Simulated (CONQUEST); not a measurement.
**Geometry relaxation, with input and output: K₃SbI (part 1 of 3)**

The run: geometry relaxation of K₃SbI (Pm-3m, 5 atoms in the cell). Method and program: Kohn-Sham DFT of a periodic cell, PBE, PseudoDojo NC PBE, no spin polarisation (CONQUEST 1.3).

The structure was made by swapping elements on the sites of another compound; it need not be a known phase.

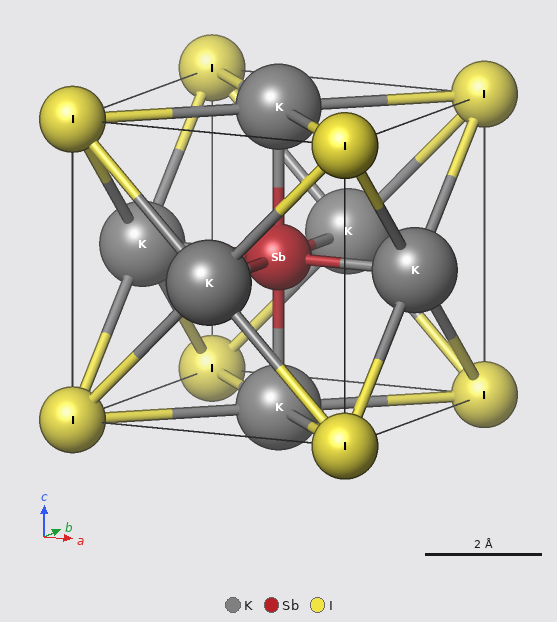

Fig. 1: The starting structure (ball-and-stick view of the cell of the calculation, seen at an oblique angle).

## Input file
```
IO.Title K3SbI
IO.Coordinates coords.dat
IO.FractionalAtomicCoords T
IO.Iprint 2
IO.Iprint_init 1
General.NumberOfSpecies 3
General.PseudopotentialType hamann
AtomMove.TypeOfRun cg
Grid.GridCutoff 90
DM.SolutionMethod diagon
Diag.MPMesh T
Diag.GammaCentred T
Diag.MPMeshX 3
Diag.MPMeshY 3
Diag.MPMeshZ 3
Diag.kT 0.00183747
minE.SCTolerance 1e-7
SC.MaxIters 100
IO.AtomChargeOutput T
AtomMove.NumSteps 30
AtomMove.WriteExtXYZ T
AtomMove.OutputFreq 1
AtomMove.WriteXSF F
IO.Iprint_SC 1
IO.Iprint_DM 1
AtomMove.MaxForceTol 1e-3
AtomMove.OptCell T
AtomMove.OptCellMethod 3
AtomMove.StressTolerance 0.2
AtomMove.CGLineMin safe
%block ChemicalSpeciesLabel
1 39.100 K
2 121.750 Sb
3 126.900 I
%endblock
```

Run on 1 thread of AMD EPYC (Zen 5), 24 GiB of memory available, shared host.

Launch command:
```bash
OMP_NUM_THREADS=1 Conquest
```

## Log
```
Simulation cell dimensions:    10.0230 a0 x    10.0230 a0 x    10.0230 a0

      Atomic coordinates (a0)
         Atom         X         Y         Z  Species
            1    0.0000    5.0115    5.0115        1
            2    5.0115    5.0115    0.0000        1
            3    5.0115    0.0000    5.0115        1
            4    5.0115    5.0115    5.0115        2
            5    0.0000    0.0000    0.0000        3

WARNING: matrix size is a prime number      73

WARNING: prime: set block_size_c = block_size_r = 1

         Monkhorst-Pack mesh:   3 x   3 x   3 gamma-centred
        This calculation includes non-local pseudopotentials,
         with a maximum core radius of     11.52907648

    Job title: K3SbI
    Job to be run: Combined CG atomic and cell relaxation

    Ground state search:
      Support functions represented with PAO basis
      1:1 PAO to SF mapping
      Non-spin-polarised electrons
      Solving for the K matrix using diagonalisation
      Using Fermi-Dirac smearing

    Integration grid size:     48 x   48 x   48

    Integration grid spacing:  0.209 a0 x 0.209 a0 x 0.209 a0

    Number of species:  3
    --------------------------------------------------------
    |   #  mass (au)  Charge (e)  SF Rad (a0)  NSF  Label  |
    --------------------------------------------------------
    |   1     39.100       9.000       11.902   14  K      |
    |   2    121.750      15.000        7.726   18  Sb     |
    |   3    126.900       7.000        6.891   13  I      |
    --------------------------------------------------------
          SCF tolerance:                 0.00000010
          SCF iterations:               100

    The functional used will be GGA PBE96

    Minimum blocs/proc is     1728. Maximum blocs/proc is     1728
    set_atom_dens: In set_atomic_density, electrons :      49.000000000000

    Screened ion int: energy:    -143.517527951422 Ha

    full_cg_run: starting relaxation with safemin line minimisation
    full_cg_run: tolerance:   0.0010Ha/a0 maximum steps:   30
          Harris-Foulkes Energy            :      -193.970217255842243 Ha
          Free Energy (E-TS)               :      -193.971143353561331 Ha
          Harris-Foulkes Energy            :      -193.923997987523990 Ha
          Free Energy (E-TS)               :      -193.924854209442827 Ha
          Harris-Foulkes Energy            :      -193.923064426246697 Ha
          Free Energy (E-TS)               :      -193.923914187480705 Ha
          Harris-Foulkes Energy            :      -193.923094502257698 Ha
          Free Energy (E-TS)               :      -193.923943938644783 Ha
          Harris-Foulkes Energy            :      -193.923112228486275 Ha
          Free Energy (E-TS)               :      -193.923961335900003 Ha
          Harris-Foulkes Energy            :      -193.923113736818522 Ha
          Free Energy (E-TS)               :      -193.923962552535130 Ha
          Harris-Foulkes Energy            :      -193.923114139803658 Ha
          Free Energy (E-TS)               :      -193.923962966695456 Ha
          Harris-Foulkes Energy            :      -193.923113686564108 Ha
          Free Energy (E-TS)               :      -193.923962508417247 Ha
      PulayMixSC: Reached SCF tolerance of  0.20839E-07 after      8 iterations
      | Number of electrons      =        49.000128
      | GS Energy as E-(1/2)TS   =      -193.923538097490678 Ha
      | Free Energy as E-TS      =      -193.923962508417247 Ha
      |* Harris-Foulkes energy   =      -193.923113686564108 Ha
      |* DFT total energy        =      -193.923113686556547 Ha

      force: Forces on atoms (Ha/a0)
      force:  Atom   X              Y              Z
      force:     1   0.0000000000   0.0000000000   0.0000000000
      force:     2  -0.0000000000   0.0000000000  -0.0000000000
      force:     3   0.0000000000  -0.0000000000  -0.0000000000
      force:     4   0.0000000000   0.0000000000   0.0000000000
      force:     5   0.0000000000   0.0000000000  -0.0000000000

      force: Maximum force :        0.00000000(Ha/a0) on atom         4 in z direction
      force: Force Residual:        0.00000000 Ha/a0
      force: Total stress:        -22.34545390   -22.34545390   -22.34545390 GPa
      force: Average pressure:     22.34545390 GPa

      get_E_and_F: Change in energy during last step of electronic optimisation:  0.45324E-06

    GeomOpt - Iter:    0 MaxF:   0.00000000 Ha/a0 H:    -193.92311369 Ha MaxS:  22.34545390 GPa

WARNING:  Maximum force below threshold; consider only optimising cell

      safemin_full: seeking bracketing triplet of points

          Harris-Foulkes Energy            :      -194.111894443163067 Ha
          Free Energy (E-TS)               :      -194.113974817787920 Ha
          Harris-Foulkes Energy            :      -194.105795914859584 Ha
          Free Energy (E-TS)               :      -194.107835008870865 Ha
          Harris-Foulkes Energy            :      -194.105454903396208 Ha
          Free Energy (E-TS)               :      -194.107494678626807 Ha
          Harris-Foulkes Energy            :      -194.105435137666376 Ha
          Free Energy (E-TS)               :      -194.107474826513737 Ha
          Harris-Foulkes Energy            :      -194.105434427756052 Ha
          Free Energy (E-TS)               :      -194.107474331317036 Ha
          Harris-Foulkes Energy            :      -194.105434602894718 Ha
          Free Energy (E-TS)               :      -194.107474543612994 Ha
          Harris-Foulkes Energy            :      -194.105434766935730 Ha
          Free Energy (E-TS)               :      -194.107474715657304 Ha
          Harris-Foulkes Energy            :      -194.105434947512720 Ha
          Free Energy (E-TS)               :      -194.107474899375546 Ha
      PulayMixSC: Reached SCF tolerance of  0.16212E-07 after      8 iterations
      | Number of electrons      =        49.000128
      | GS Energy as E-(1/2)TS   =      -194.106454923444147 Ha
      | Free Energy as E-TS      =      -194.107474899375546 Ha
      |* Harris-Foulkes energy   =      -194.105434947512720 Ha
      |* DFT total energy        =      -194.105434947496519 Ha
      get_E_and_F: Change in energy during last step of electronic optimisation: -0.18058E-06
          Harris-Foulkes Energy            :      -194.133813701667691 Ha
          Free Energy (E-TS)               :      -194.136290897971264 Ha
          Harris-Foulkes Energy            :      -194.125870781535980 Ha
          Free Energy (E-TS)               :      -194.128344708002601 Ha
          Harris-Foulkes Energy            :      -194.125162934119714 Ha
          Free Energy (E-TS)               :      -194.127634209178183 Ha
          Harris-Foulkes Energy            :      -194.125059301811348 Ha
          Free Energy (E-TS)               :      -194.127530280287232 Ha
          Harris-Foulkes Energy            :      -194.125058682546438 Ha
          Free Energy (E-TS)               :      -194.127529634894927 Ha
          Harris-Foulkes Energy            :      -194.125058939056146 Ha
          Free Energy (E-TS)               :      -194.127529780570399 Ha
          Harris-Foulkes Energy            :      -194.125059111486252 Ha
          Free Energy (E-TS)               :      -194.127529984269955 Ha
          Harris-Foulkes Energy            :      -194.125059273159820 Ha
          Free Energy (E-TS)               :      -194.127530146639202 Ha
      PulayMixSC: Reached SCF tolerance of  0.80901E-07 after      8 iterations
      | Number of electrons      =        49.000163
      | GS Energy as E-(1/2)TS   =      -194.126294709899497 Ha
      | Free Energy as E-TS      =      -194.127530146639202 Ha
      |* Harris-Foulkes energy   =      -194.125059273159820 Ha
      |* DFT total energy        =      -194.125059273171900 Ha
      get_E_and_F: Change in energy during last step of electronic optimisation: -0.16167E-06
    WARNING!! Big change of the cell        1.2342482181        1.2342482181        1.2342482181
          Harris-Foulkes Energy            :      -194.120080734118744 Ha
          Free Energy (E-TS)               :      -194.122800290633023 Ha
          Harris-Foulkes Energy            :      -194.088736848802199 Ha
          Free Energy (E-TS)               :      -194.093636503491155 Ha
          Harris-Foulkes Energy            :      -194.069907299758512 Ha
          Free Energy (E-TS)               :      -194.072768042098375 Ha
          Harris-Foulkes Energy            :      -194.055313471762645 Ha
          Free Energy (E-TS)               :      -194.058334940771658 Ha
          Harris-Foulkes Energy            :      -194.053321577079004 Ha
          Free Energy (E-TS)               :      -194.056498221155664 Ha
          Harris-Foulkes Energy            :      -194.053904638907198 Ha
          Free Energy (E-TS)               :      -194.059139117293796 Ha
          Harris-Foulkes Energy            :      -194.052848274931392 Ha
          Free Energy (E-TS)               :      -194.056091780856974 Ha
          Harris-Foulkes Energy            :      -194.052849250638985 Ha
          Free Energy (E-TS)               :      -194.056090749977841 Ha
          Harris-Foulkes Energy            :      -194.052817489765658 Ha
          Free Energy (E-TS)               :      -194.056074825879989 Ha
          Harris-Foulkes Energy            :      -194.052809397420191 Ha
          Free Energy (E-TS)               :      -194.056072012991621 Ha
          Harris-Foulkes Energy            :      -194.052792467737390 Ha
          Free Energy (E-TS)               :      -194.056067587795638 Ha
          Harris-Foulkes Energy            :      -194.052779266041000 Ha
          Free Energy (E-TS)               :      -194.056066421546461 Ha
          Harris-Foulkes Energy            :      -194.052779728958399 Ha
          Free Energy (E-TS)               :      -194.056066504135885 Ha
          Harris-Foulkes Energy            :      -194.052779616615283 Ha
          Free Energy (E-TS)               :      -194.056066429129970 Ha
      PulayMixSC: Reached SCF tolerance of  0.49578E-07 after     14 iterations
      | Number of electrons      =        49.000257
      | GS Energy as E-(1/2)TS   =      -194.054423022872641 Ha
      | Free Energy as E-TS      =      -194.056066429129970 Ha
      |* Harris-Foulkes energy   =      -194.052779616615283 Ha
      |* DFT total energy        =      -194.052779616514670 Ha
      get_E_and_F: Change in energy during last step of electronic optimisation:  0.11234E-06

      safemin_full: Interpolating minimum

    WARNING!! Big change of the cell        0.8128549751        0.8128549751        0.8128549751
          Harris-Foulkes Energy            :      -194.260741327748093 Ha
          Free Energy (E-TS)               :      -194.264293255850419 Ha
          Harris-Foulkes Energy            :      -194.262943022896707 Ha
          Free Energy (E-TS)               :      -194.265437103241453 Ha
          Harris-Foulkes Energy            :      -194.140418648033062 Ha
          Free Energy (E-TS)               :      -194.142917615655762 Ha
          Harris-Foulkes Energy            :      -194.128456696961678 Ha
          Free Energy (E-TS)               :      -194.130940533156462 Ha
          Harris-Foulkes Energy            :      -194.124756917087382 Ha
          Free Energy (E-TS)               :      -194.127232533112959 Ha
          Harris-Foulkes Energy            :      -194.124695873633982 Ha
          Free Energy (E-TS)               :      -194.127176120469812 Ha
          Harris-Foulkes Energy            :      -194.124685293779294 Ha
          Free Energy (E-TS)               :      -194.127163772613358 Ha
          Harris-Foulkes Energy            :      -194.124683565677572 Ha
          Free Energy (E-TS)               :      -194.127161785675867 Ha
          Harris-Foulkes Energy            :      -194.124683645956054 Ha
          Free Energy (E-TS)               :      -194.127161666745565 Ha
          Harris-Foulkes Energy            :      -194.124683614445360 Ha
          Free Energy (E-TS)               :      -194.127161672359307 Ha
          Harris-Foulkes Energy            :      -194.124683396736174 Ha
          Free Energy (E-TS)               :      -194.127161456197683 Ha
      PulayMixSC: Reached SCF tolerance of  0.63101E-07 after     11 iterations
      | Number of electrons      =        49.000161
      | GS Energy as E-(1/2)TS   =      -194.125922426466929 Ha
      | Free Energy as E-TS      =      -194.127161456197683 Ha
      |* Harris-Foulkes energy   =      -194.124683396736174 Ha
      |* DFT total energy        =      -194.124683396692092 Ha

      force: Forces on atoms (Ha/a0)
      force:  Atom   X              Y              Z
      force:     1  -0.0000000000  -0.0000000000  -0.0000000001
      force:     2   0.0000000000  -0.0000000000   0.0000000000
      force:     3  -0.0000000000   0.0000000000   0.0000000000
      force:     4  -0.0000000000  -0.0000000000  -0.0000000001
      force:     5  -0.0000000000  -0.0000000000   0.0000000000

      force: Maximum force :        0.00000000(Ha/a0) on atom         4 in z direction
      force: Force Residual:        0.00000000 Ha/a0
      force: Total stress:          0.51505356     0.51505356     0.51505356 GPa
      force: Average pressure:     -0.51505356 GPa
```

The PBE cell relaxation behind this needed 3.6 min on one thread of AMD EPYC 9B45 (Zen 5). The machine was shared, so the time is rough.
